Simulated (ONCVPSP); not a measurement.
Pseudopotential generation for Ho

System: holmium (Ho, Z = 67), core [Kr], reference valence 4d10 4f11 5s2 5p6 5d0.5 6s1.5, valence charge 31.
Method: ONCV potential, PBEsol, scalar-relativistic, made with ONCVPSP 4.0.1.

Input:
```
# ATOM AND REFERENCE CONFIGURATION
# atsym  z   nc   nv     iexc    psfile
  Ho 67.00    8    6  -116133      upf
#
#   n    l    f
    1    0    2.00
    2    0    2.00
    2    1    6.00
    3    0    2.00
    3    1    6.00
    3    2   10.00
    4    0    2.00
    4    1    6.00
    4    2   10.00
    4    3   11.00
    5    0    2.00
    5    1    6.00
    5    2    0.50
    6    0    1.50
#
# PSEUDOPOTENTIAL AND OPTIMIZATION
# lmax
    3
#
#   l,   rc,      ep,       ncon, nbas, qcut
    0    2.24    0.00    4    8    6.50
    1    1.55    0.00    4    7    4.50
    2    1.00    0.00    4    8   17.60
    3    1.00    0.00    4    9   20.70
#
# LOCAL POTENTIAL
# lloc, lpopt,  rc(5),   dvloc0
    4    5    0.65   -1.00
#
# VANDERBILT-KLEINMAN-BYLANDER PROJECTORs
# l, nproj, debl
    0    3    1.00
    1    2    0.40
    2    2    2.50
    3    2    1.40
#
# MODEL CORE CHARGE
# icmod, fcfact, rcfact
    3    5.75    1.15
#
# LOG DERIVATIVE ANALYSIS
# epsh1, epsh2, depsh
   -7.00    5.00    0.04
#
# OUTPUT GRID
# rlmax, drl
    6.00    0.01
#
# TEST CONFIGURATIONS
# ncnf
    4
# nvcnf
#   n    l    f
    6
    4    2   10.00
    4    3   11.00
    5    0    2.00
    5    1    6.00
    5    2    0.00
    6    0    2.00
#
    6
    4    2   10.00
    4    3   11.00
    5    0    2.00
    5    1    6.00
    5    2    0.00
    6    0    1.00
#
    6
    4    2   10.00
    4    3   11.00
    5    0    2.00
    5    1    6.00
    5    2    0.00
    6    0    0.00
#
    6
    4    2   10.00
    4    3    9.00
    5    0    2.00
    5    1    6.00
    5    2    0.00
    6    0    0.00
#
```

Hardware: 1 CPU thread, shared host.

Command:
```bash
oncvpsp.x < Ho.dat > Ho.out
```

Output (extracts):
```
ONCVPSP  (Optimized Norm-Conservinng Vanderbilt PSeudopotential)
scalar-relativistic version 4.0.1

#   n    l    f        energy (Ha)
    1    0    2.00    -2.0387917E+03
    2    0    2.00    -3.4101887E+02
    2    1    6.00    -3.0213027E+02
    3    0    2.00    -7.6146350E+01
    3    1    6.00    -6.4265095E+01
    3    2   10.00    -4.9189374E+01
    4    0    2.00    -1.5019775E+01
    4    1    6.00    -1.1109736E+01
    4    2   10.00    -5.8308169E+00
    4    3   11.00    -1.0326073E-01
    5    0    2.00    -1.8374044E+00
    5    1    6.00    -9.3747349E-01
    5    2    0.50    -3.3103201E-02
    6    0    1.50    -1.3601357E-01

Reference configufation results
  iterations    44
  all-electron total energy (Ha)   -1.26121975D+04

Begin loop to  construct optimized pseudo wave functions
and semi-local pseudopoentials for all angular momenta

   Wellstate for l =  0  n =  7
     eigenvalue =   0.8640
     asymptotic potential =   1.3640
     half-point radius =  4.5739

Calculating optimized projector #   1

 for l=   0

    Fraction of norm inside rc  0.972149
    Optimizing pswf for qcut=   6.50 a_B^-1,  ecut=  21.12 Ha
    Residual kinetic energy error=  3.43D-08 Ha

    Energy error per electron        Cutoff
         Ha          eV             Ha
         0.01000     0.27211        8.28
         0.00100     0.02721       11.99
         0.00010     0.00272       14.78
         0.00001     0.00027       16.88

Calculating optimized projector #   2

 for l=   0

    Fraction of norm inside rc  0.068906
    Optimizing pswf for qcut=   6.50 a_B^-1,  ecut=  21.12 Ha
    Residual kinetic energy error=  6.54D-08 Ha

    Energy error per electron        Cutoff
         Ha          eV             Ha
         0.01000     0.27211        3.01
         0.00100     0.02721       10.49
         0.00010     0.00272       14.07
         0.00001     0.00027       16.74

Calculating optimized projector #   3

 for l=   0

    Fraction of norm inside rc  0.162922
    Optimizing pswf for qcut=   6.50 a_B^-1,  ecut=  21.12 Ha
    Residual kinetic energy error=  4.86D-07 Ha

    Energy error per electron        Cutoff
         Ha          eV             Ha
         0.01000     0.27211        8.78
         0.00100     0.02721       13.09
         0.00010     0.00272       16.14
         0.00001     0.00027       18.57

WARNING wellstate: negative energy specified for n= 6 l=  1
WARNING scattering state with energy  0.25000000
WARNING will be used for the first projector

   Wellstate for l =  1  n =  6
     eigenvalue =   0.2500
     asymptotic potential =   0.7500
     half-point radius =  4.4927

Calculating optimized projector #   1

 for l=   1

    Fraction of norm inside rc  0.574340
    Optimizing pswf for qcut=   4.51 a_B^-1,  ecut=  10.15 Ha
    Residual kinetic energy error=  1.11D-02 Ha

    Energy error per electron        Cutoff
         Ha          eV             Ha
         0.01000     0.27211       10.70
         0.00100     0.02721       50.88
         0.00010     0.00272       62.22
         0.00001     0.00027       84.73

Calculating optimized projector #   2

 for l=   1

    Fraction of norm inside rc  0.083360
    Optimizing pswf for qcut=   4.51 a_B^-1,  ecut=  10.15 Ha
    Residual kinetic energy error=  3.19D-03 Ha

    Energy error per electron        Cutoff
         Ha          eV             Ha
         0.01000     0.27211        5.26
         0.00100     0.02721       14.82
         0.00010     0.00272       48.07
         0.00001     0.00027       81.65

Calculating optimized projector #   1

 for l=   2

    Fraction of norm inside rc  0.946280
    Optimizing pswf for qcut=  17.58 a_B^-1,  ecut= 154.56 Ha
    Residual kinetic energy error=  1.07D-07 Ha

    Energy error per electron        Cutoff
         Ha          eV             Ha
         0.01000     0.27211       92.89
         0.00100     0.02721      110.22
         0.00010     0.00272      124.48
         0.00001     0.00027      136.16

Calculating optimized projector #   2

 for l=   2

    Fraction of norm inside rc  0.015237
    Optimizing pswf for qcut=  17.58 a_B^-1,  ecut= 154.56 Ha
    Residual kinetic energy error=  1.73D-08 Ha

    Energy error per electron        Cutoff
         Ha          eV             Ha
         0.01000     0.27211       64.23
         0.00100     0.02721       87.78
         0.00010     0.00272      107.50
         0.00001     0.00027      123.68

   Wellstate for l =  3  n =  5
     eigenvalue =   1.2967
     asymptotic potential =   1.7967
     half-point radius =  3.0956

Calculating optimized projector #   1

 for l=   3

    Fraction of norm inside rc  0.723739
    Optimizing pswf for qcut=  20.71 a_B^-1,  ecut= 214.53 Ha
    Residual kinetic energy error=  9.08D-05 Ha

    Energy error per electron        Cutoff
         Ha          eV             Ha
         0.01000     0.27211      134.03
         0.00100     0.02721      155.85
         0.00010     0.00272      191.07

Calculating optimized projector #   2

 for l=   3

    Fraction of norm inside rc  0.066910
    Optimizing pswf for qcut=  20.71 a_B^-1,  ecut= 214.53 Ha
    Residual kinetic energy error=  7.12D-09 Ha

    Energy error per electron        Cutoff
         Ha          eV             Ha
         0.01000     0.27211      116.11
         0.00100     0.02721      141.74
         0.00010     0.00272      162.71
         0.00001     0.00027      179.69

Construct Vanderbilt / Kleinmman-Bylander projectors

B matrix Hermiticity error, ll=   0
   1   2    1.3737E-04
   1   3   -3.1010E-04
   2   3    3.6967E-05

  Orthonormal projector coefficients  3.2110E+01  2.9457E+00  8.9307E-01

B matrix Hermiticity error, ll=   1
   1   2    1.2114E-04

  Orthonormal projector coefficients  2.1831E+01  3.1756E+00

B matrix Hermiticity error, ll=   2
   1   2    9.1800E-04

  Orthonormal projector coefficients -1.1773E+01  7.2797E+00

B matrix Hermiticity error, ll=   3
   1   2    3.3341E-04

  Orthonormal projector coefficients -1.6371E+01 -5.8908E+00

Model core correction analysis
  based on d2Exc/dn_idn_j

d2excae - all-electron derivatives

   -3.116512D-02   -2.159797D-02   -6.465742D-03   -3.919460D-03
   -5.349811D-04   -4.426341D-04
   -2.159802D-02   -1.908927D-02   -1.207803D-02   -9.127585D-03
   -2.276956D-03   -1.277265D-03
   -6.465690D-03   -1.207782D-02   -2.509532D-02   -2.179686D-02
   -4.996140D-03   -1.325494D-03
   -3.919450D-03   -9.127409D-03   -2.179684D-02   -2.232412D-02
   -7.990170D-03   -2.744414D-03
   -5.349825D-04   -2.276827D-03   -4.996082D-03   -7.990058D-03
   -1.798246D-02   -2.074517D-02
   -4.426352D-04   -1.276931D-03   -1.325226D-03   -2.743639D-03
   -2.073459D-02   -2.932596D-02

d2excps - pseudofunction derivatives with no core correction

   -4.372554D-02   -3.128594D-02   -1.171899D-02   -4.779216D-03
   -7.758524D-04   -7.826746D-04
   -3.128612D-02   -2.541200D-02   -1.512427D-02   -1.008214D-02
   -2.443786D-03   -1.458099D-03
   -1.171905D-02   -1.512417D-02   -2.142691D-02   -1.999868D-02
   -4.722613D-03   -1.181632D-03
   -4.779228D-03   -1.008198D-02   -1.999851D-02   -2.230879D-02
   -7.973294D-03   -2.656167D-03
   -7.758609D-04   -2.443658D-03   -4.722531D-03   -7.973186D-03
   -1.799006D-02   -2.073649D-02
   -7.826819D-04   -1.457768D-03   -1.181361D-03   -2.655390D-03
   -2.072590D-02   -2.931593D-02

rms 2nd derivative error    3.663305E-03

rmatch, rhocmatch    0.3898  162.7132

Teter function model core charge with specified parameters

d2excps - pseudofunction derivatives with core correction

   -3.981354D-02   -2.936001D-02   -1.104731D-02   -4.717067D-03
   -6.730281D-04   -7.350744D-04
   -2.936015D-02   -2.438447D-02   -1.484767D-02   -1.005282D-02
   -2.394136D-03   -1.438360D-03
   -1.104734D-02   -1.484757D-02   -2.137929D-02   -1.998996D-02
   -4.703611D-03   -1.178036D-03
   -4.717078D-03   -1.005266D-02   -1.998979D-02   -2.230853D-02
   -7.971437D-03   -2.655551D-03
   -6.730332D-04   -2.394008D-03   -4.703529D-03   -7.971329D-03
   -1.798740D-02   -2.073514D-02
   -7.350804D-04   -1.438029D-03   -1.177759D-03   -2.654774D-03
   -2.072455D-02   -2.931566D-02

rms 2nd derivative error    2.908336E-03

Pseudoatom total energy -501.414218

Diagnostic tests using Vanderbilt-Kleinman-Bylander pseudopotentials
  1 or more projectors used as specified by nproj input data

   l    rcore       rmatch      e in        delta e   norm test  slope test

   0   2.2492438   2.3175358  -1.8374044   0.0000011   1.0001541   1.0001434
   0   2.2492438   2.3175358  -0.1360136   0.0000009   1.0000203   1.0000164
   0   2.2492438   2.3175358   0.8639864   0.0000115   1.0001627   1.0001627

   1   1.5522502   1.5993799  -0.9374735  -0.0000081   1.0001105   1.0001346
   1   1.5522502   1.5993799   0.2500000   0.0000019   1.0002730   1.0002730

   2   1.0030190   1.0334728  -5.8308169  -0.0011261   1.0007333   1.0006390
   2   1.0030190   1.0334728  -0.0331032   0.0000022   0.9998970   1.0001943

   3   1.0030190   1.0334728  -0.1032607   0.0000234   1.0003562   1.0002912
   3   1.0030190   1.0334728   1.2967393  -0.0000367   1.0006466   1.0006466

 Testing for bound ghosts
   n   l    E NL Schr. Eq   E Basis Diag.   E Cutoff

       0                      -23.246152     69.45  WARNING - GHOST(-)
   1   0       -1.837403       -1.837376     69.45
   2   0       -0.136013       -0.109737     69.45

       1                       -9.393665     92.07  WARNING - GHOST(-)
   2   1       -0.937482       -0.936588     92.07

   3   2       -5.831943       -5.831939    344.68
   4   2       -0.033101        0.337915    344.68

   4   3       -0.103237       -0.091888    490.51

 Testing for highly-localized positive-energy ghosts
       l    <radius>/rc     E Basis Diag.   E Cutoff

Test configuration 0

   n   l     f        eae           eps        diff
   1   0  2.0000-2038.79174831
   2   0  2.0000 -341.01887490
   2   1  6.0000 -302.13026513
   3   0  2.0000  -76.14635038
   3   1  6.0000  -64.26509489
   3   2 10.0000  -49.18937392
   4   0  2.0000  -15.01977450
   4   1  6.0000  -11.10973566
   4   2 10.0000   -5.83081689   -5.83194303   -1.13D-03
   4   3 11.0000   -0.10326073   -0.10323735    2.34D-05
   5   0  2.0000   -1.83740437   -1.83740323    1.14D-06
   5   1  6.0000   -0.93747349   -0.93748155   -8.06D-06
   5   2  0.5000   -0.03310320   -0.03310097    2.23D-06
   6   0  1.5000   -0.13601357   -0.13601268    8.97D-07

    Total energies and differences
      AE_ref= -1.26121975D+04  AE_tst= -1.26121975D+04  dif=  0.00D+00
      PS_ref= -5.01414218D+02  PS_tst= -5.01414218D+02  dif=  1.55D-11
      PSP excitation error= -1.55D-11

Test configuration 1

   n   l     f        eae           eps        diff
   1   0  2.0000-2038.80403503
   2   0  2.0000 -341.03214247
   2   1  6.0000 -302.14351734
   3   0  2.0000  -76.15911824
   3   1  6.0000  -64.27786942
   3   2 10.0000  -49.20226598
   4   0  2.0000  -15.03288022
   4   1  6.0000  -11.12297177
   4   2 10.0000   -5.84431342   -5.84519866   -8.85D-04
   4   3 11.0000   -0.11716342   -0.11700410    1.59D-04
   5   0  2.0000   -1.85287174   -1.85251657    3.55D-04
   5   1  6.0000   -0.95171319   -0.95177886   -6.57D-05
   6   0  2.0000   -0.13988634   -0.13987265    1.37D-05

    Total energies and differences
      AE_ref= -1.26121975D+04  AE_tst= -1.26122482D+04  dif= -5.07D-02
      PS_ref= -5.01414218D+02  PS_tst= -5.01465213D+02  dif= -5.10D-02
      PSP excitation error=  3.03D-04

Test configuration 2

   n   l     f        eae           eps        diff
   1   0  2.0000-2039.04438401
   2   0  2.0000 -341.27146342
   2   1  6.0000 -302.38297430
   3   0  2.0000  -76.39710232
   3   1  6.0000  -64.51588035
   3   2 10.0000  -49.44040115
   4   0  2.0000  -15.27140139
   4   1  6.0000  -11.36169726
   4   2 10.0000   -6.08333050   -6.08450909   -1.18D-03
   4   3 11.0000   -0.35670689   -0.35678978   -8.29D-05
   5   0  2.0000   -2.09512120   -2.09437103    7.50D-04
   5   1  6.0000   -1.19339081   -1.19333058    6.02D-05
   6   0  1.0000   -0.32856228   -0.32848849    7.38D-05

    Total energies and differences
      AE_ref= -1.26121975D+04  AE_tst= -1.26120151D+04  dif=  1.82D-01
      PS_ref= -5.01414218D+02  PS_tst= -5.01232761D+02  dif=  1.81D-01
      PSP excitation error=  9.43D-04

Test configuration 3

psatom: WARNING lschvkbb convergence error n,l,iter=   4   2   3
ea(ii),et,emin,emax -3.310097E-02 -3.641107E-02 -3.641107E-02 -3.641107E-02
run_config: WARNING for fully non-local PS atom, stg. 1
 WARNING no output for configuration 4

Test configuration 4

psatom: WARNING lschvkbb convergence error n,l,iter=   4   3   3
ea(ii),et,emin,emax -1.032373E-01 -1.135611E-01 -1.135611E-01 -1.135611E-01
run_config: WARNING for fully non-local PS atom, stg. 1
 WARNING no output for configuration 5
```

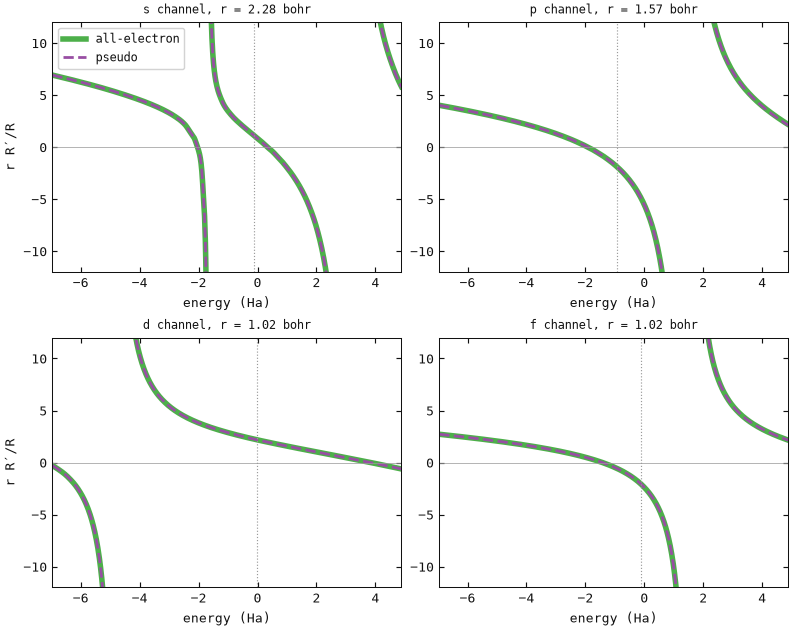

*Logarithmic derivatives r R′/R at the test radius against energy, all-electron atom (solid) and pseudo-atom (dashed). Here R(r) is the radial function. The dotted line marks the reference energy of the channel.*

- Ghost states: the plot shows none: pseudo and all-electron curves have the same branches in all channels drawn. The separate test gives: GHOST(-) flagged for s at -632.6 eV, p at -255.6 eV; no localised positive-energy state flagged. The bound ghosts lie below the range of the plot.
- Poles, where the radial function vanishes at the test radius: s: all-electron at -1.7 and 3.2 Ha, pseudo at -1.7 and 3.2 Ha; p: all-electron at 1.4 Ha, pseudo at 1.4 Ha; d: all-electron at -4.8 Ha, pseudo at -4.8 Ha; f: all-electron at 1.6 Ha, pseudo at 1.6 Ha.
- Zeros of the logarithmic derivative: s: all-electron -2.0 and 0.3 Ha, pseudo -2.0 and 0.3 Ha; p: all-electron -1.9 Ha, pseudo -1.9 Ha; d: all-electron 3.8 Ha, pseudo 3.8 Ha; f: all-electron -1.4 Ha, pseudo -1.4 Ha.

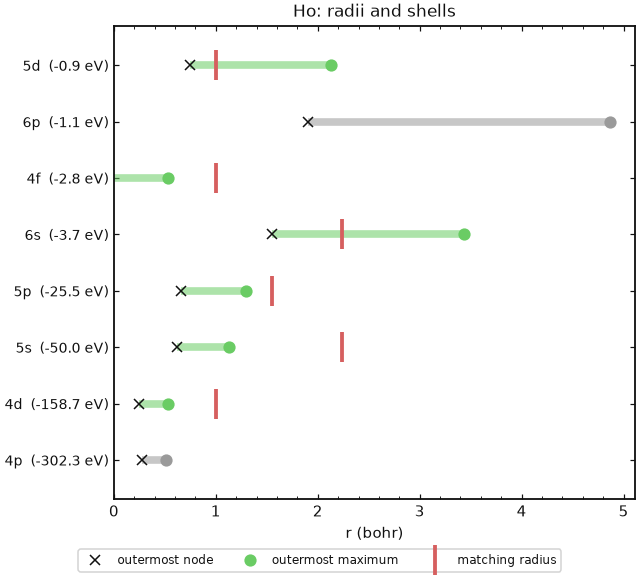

*Outer shells of the all-electron reference atom: each bar runs from the outermost node (or the nucleus) to the outermost maximum of u(r); the tick is the radius chosen for the pseudo-wave. Shells without a tick have no pseudo-wave of their own. Levels, nodes and maxima are from ld1.x, scalar-relativistic.*

- Radii against the shells: 4d: 1.00 bohr, outside the maximum; 5s: 2.24 bohr, outside the maximum; 5p: 1.55 bohr, outside the maximum; 6s: 2.24 bohr, between node and maximum; 4f: 1.00 bohr, outside the maximum; 5d: 1.00 bohr, between node and maximum.

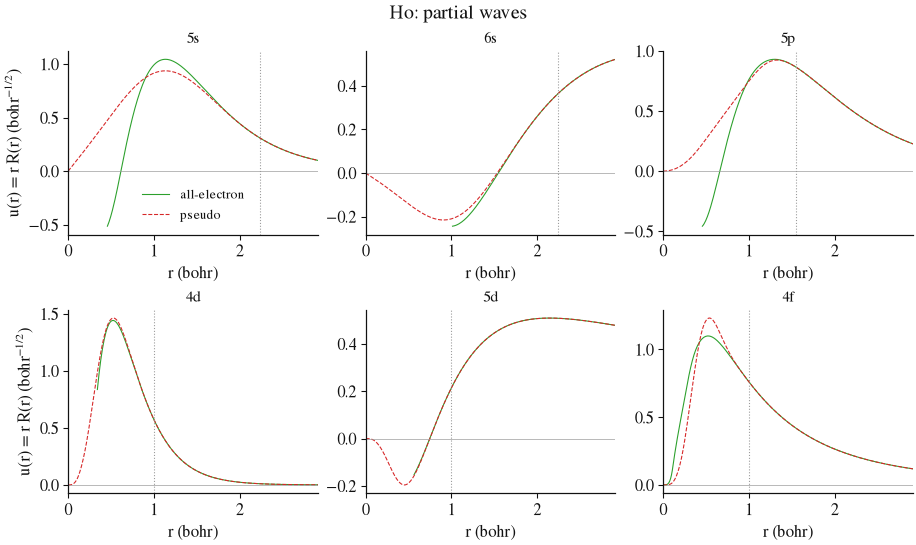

*All-electron valence functions (solid) with their pseudo partners (dashed). Dotted lines mark the matching radii. The innermost oscillations of some all-electron curves aren't drawn.*

Pseudo-waves: 5s has no node; 6s has a node at about 1.5 bohr; 5p has no node; 4d has no node; 5d has a node at about 0.7 bohr; 4f has no node. A node in 6s and 5d is expected, since a lower shell of the same l is also in the valence and the two must stay orthogonal.

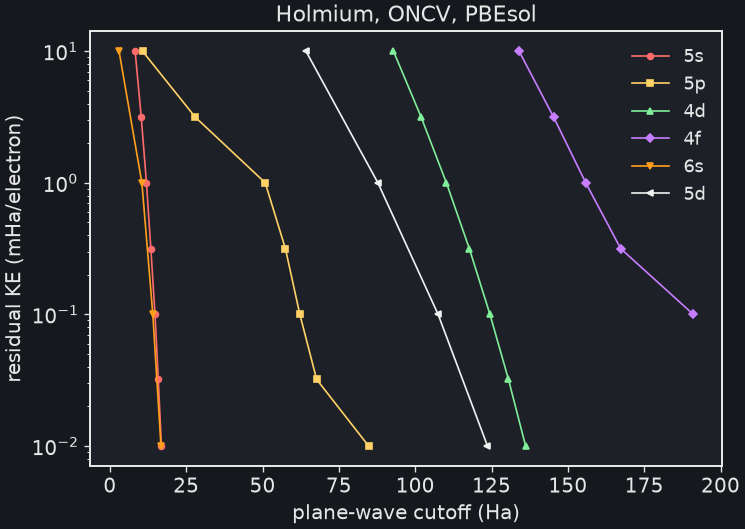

*Residual kinetic energy of the pseudo-waves (the first of each channel, and further valence shells) beyond the plane-wave cutoff, as the generator prints it.*

- Hardest wave at 1 mHa per electron: 4f, with rc = 1.00 bohr and qcut = 20.7 1/bohr. The optimisation minimises, but can't always remove, the kinetic energy above qcut²/2 = 214.2 Ha, and a larger rc would as a rule soften the wave at some cost in transferability.
- Cutoffs for the occupied states: 156 Ha for 1 mHa and 191 Ha for 0.1 mHa per electron. The first is set by 4f.
- Cutoffs for 1 mHa per electron: 4f: 156 Ha; 4d: 110 Ha; 5d: 88 Ha; 5p: 51 Ha; 5s: 12 Ha; 6s: 10 Ha. The potential isn't sound: its ghost test gives GHOST(-) flagged for s at -632.6 eV, p at -255.6 eV; no localised positive-energy state flagged.

Results in brief:

- outcome: generated, with a ghost state
- cutoffs needed: 156 Ha and 191 Ha (the cutoffs at which the residual kinetic energy of the hardest occupied pseudo-wave falls to 1 and 0.1 mHa per electron)
- ghost test: GHOST(-) flagged for s at -632.6 eV, p at -255.6 eV; no localised positive-energy state flagged
- configuration tests: 2 of 4 tests not solved
- rms error of d²Exc/dni dnj: 3.66 mHa without and 2.91 mHa with the model core
- largest excitation error among the tests solved: +26 meV (all-electron minus pseudo) for 4d10 4f11 5s2 5p6 5d0 6s1
- range over which the phases arctan(r R′/R) at the test radius agree within 0.05 rad (a looser test near the poles than one of phase shifts): s: over the whole range computed; p: over the whole range computed; d: over the whole range computed; f: over the whole range computed
- wall time: 8.2 s

Notes:

The potential has a bound ghost state, so it can't be used as it stands. Warnings of the program, in the generation or the tests: wellstate: negative energy specified for n= 6 l= 1; psatom: WARNING lschvkbb convergence error n,l,iter= 4 2 3.
